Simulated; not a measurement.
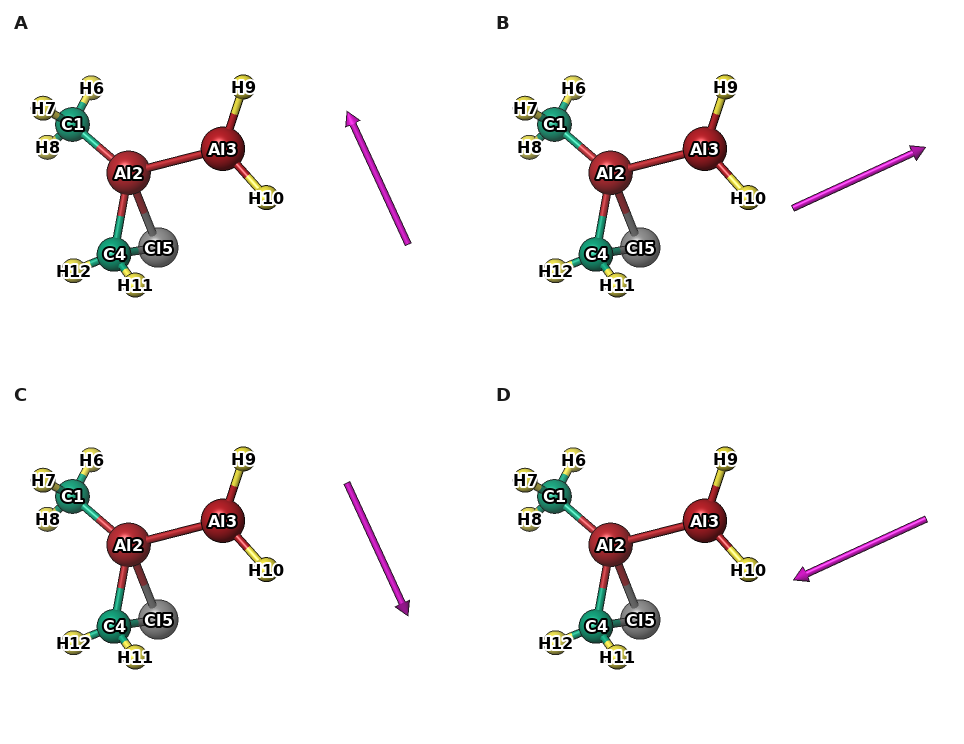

The same molecule four times, each with an arrow. The computed structure is the end point of a PBE-D4/def2-SVP optimisation. No frequency run is at hand to confirm it as a minimum. Level of theory: RKS PBE-D4/def2-SVP.

**Which arrow points along the dipole moment, from the negative to the positive end?**

D. The dipole moment is 1.90 D; it points from the side of H9 to the side of H12 (the outermost atoms at the two ends).

The run behind this (12 atoms in its input) took 37 s (wall time) on 4 threads of Arm Neoverse N1. The host was shared with other jobs. The program was a development build.
